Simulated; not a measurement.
## Electronic structure of AlFH₂···H₂O in real space

Input file:

```
crystal:
  periodic: [false, false, false]
  atoms:
    - { symbol: Al, position_ang: [0.0, 0.0, 0.0] }
    - { symbol: F, position_ang: [0.0, 0.0, 2.04] }
    - { symbol: H, position_ang: [1.351, 0.0, -0.78] }
    - { symbol: H, position_ang: [-1.351, 0.0, -0.78] }
    - { symbol: O, position_ang: [0.0869, -1.972, 0.6559] }
    - { symbol: H, position_ang: [-0.4595, -2.5566, 0.0397] }
    - { symbol: H, position_ang: [0.0526, -1.1932, 1.752] }
basis:
  gaussian: { orbitals: def2-SVP }
hamiltonian:
  xc: { name: BHLYP }
  dispersion: d4
relax:
  f_tol: 0.15
  max_steps: 25
  restrain:
    - { distance: [0, 4], at: 2.98, k: 30.0 }
    - { distance: [6, 1], at: 2.12, k: 30.0 }
    - { distance: [0, 1], at: 1.69, k: 30.0 }
    - { distance: [6, 4], at: 1.01, k: 30.0 }
output:
  orbitals: {}
```

Run with:

```sh
dft run input.yaml --threads 1 --pin off --max-ram 2048MiB --backend cpu --events-out ev --progress --plain --runs-dir out
```

The fields are those of the run's last geometry, not of the input's.

Not at a stationary point (largest force 1.2 eV/Å).

These are results of RKS BHLYP-D4/def2-SVP, not measurements.

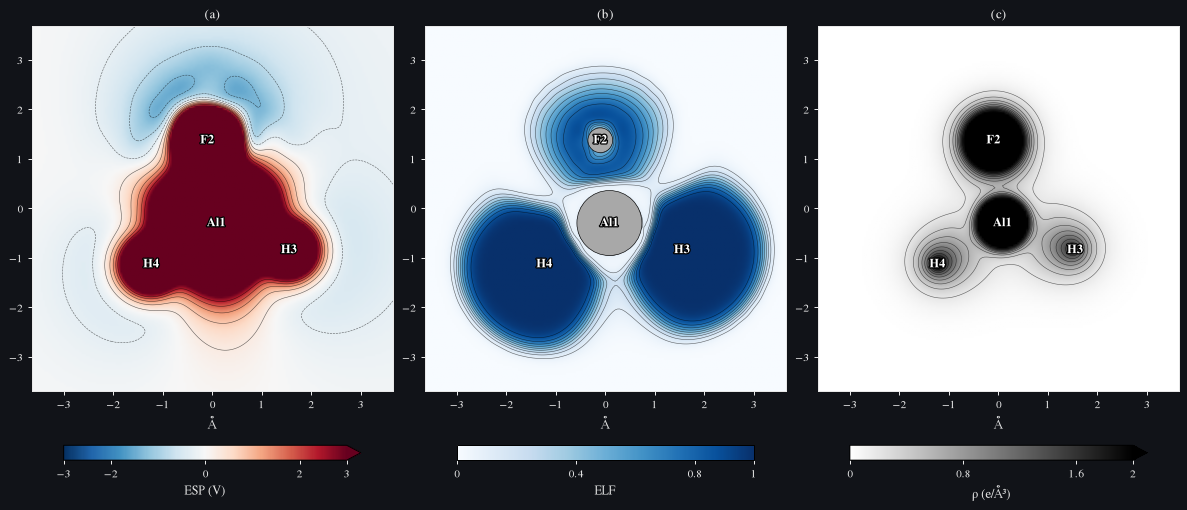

Figure 1. (a) molecular electrostatic potential; (b) ELF; (c) total electron density on the plane of atoms F2, Al1 and H4. Grey discs cover the atomic cores in the ELF map.

### Describe what can be read from this map.

The section cuts through Al, F and H sites.
Al–F (1.68 Å): ρ at the midpoint is about 0.76 e/Å³; the ELF peaks at about 0.85 in the valence shell of F, 0.6 Å from its nucleus, and is about 0.30 at the midpoint.
Al–H (1.56 Å): ρ at the midpoint is about 0.57 e/Å³; the ELF climbs to about 1 towards the hydrogen.
The ELF also peaks beside F2, away from the bonds: lone-pair regions.
Outside the dense part of the complex the potential is most negative (−1.5 V) near F2.

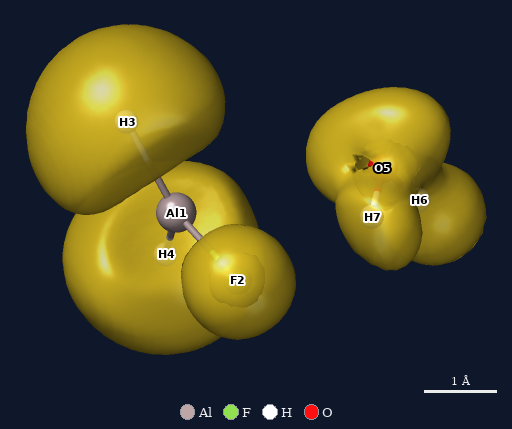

Figure 2. Isosurface of the electron localisation function at 0.75 (yellow), seen from one side. Only the valence region is drawn (cores and ρ < 0.01 e/Å³ removed).

### Identify the bonds, lone pairs and shells in this picture.

At this value the surface marks out two regions around hydrogen nuclei, one region wrapped around F (its valence shell) and one joined region spread over several atoms (H, O), in which their bonds and any lone pairs are merged. Along the contacts the grid gives the following. Al1···O5 (2.96 Å): the ELF is about 0.05 at the midpoint.

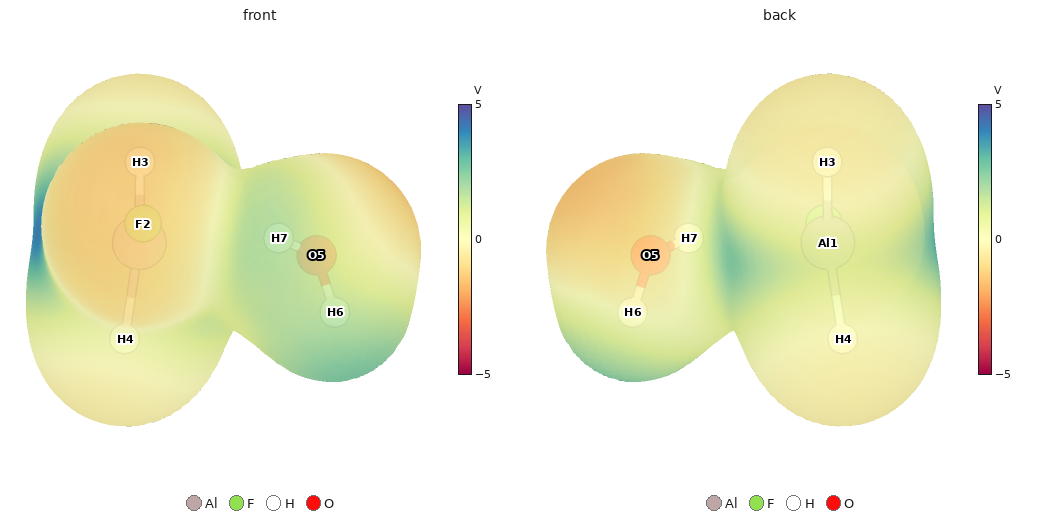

Figure 3. The molecular electrostatic potential painted on the density surface at 0.002 e/bohr³, seen from the front and from behind; red is negative and blue positive.

### Which sites attract a positive test charge, and which a negative one?

A positive charge is drawn to the negative regions and a negative charge to the positive ones. The most negative region (about −1.5 V) lies over O5, the most positive (about +3.9 V) over Al1. O5 is a likely acceptor of a hydrogen bond.

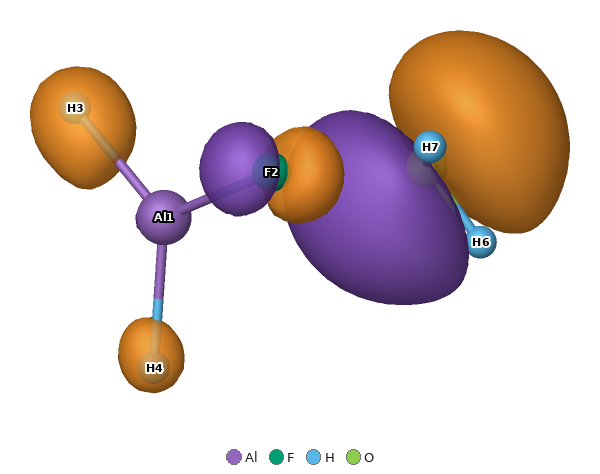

Figure 4. The HOMO−1 at ±0.1 Å⁻³ᐟ² (orange and purple are the two phases), seen at a tilt.

### Describe this orbital and give its energy.

Its weight (Hirshfeld) is mainly on O5 (about 80 %); largely a lone pair of O5. Its energy is −11.05 eV.

Run time: the BHLYP-D4/def2-SVP relaxation behind this (7 atoms in its input) took 19 s of wall time on one thread of Arm Neoverse V2, with a peak memory of 0.13 GiB. The host was shared with other jobs. The program was a development build.
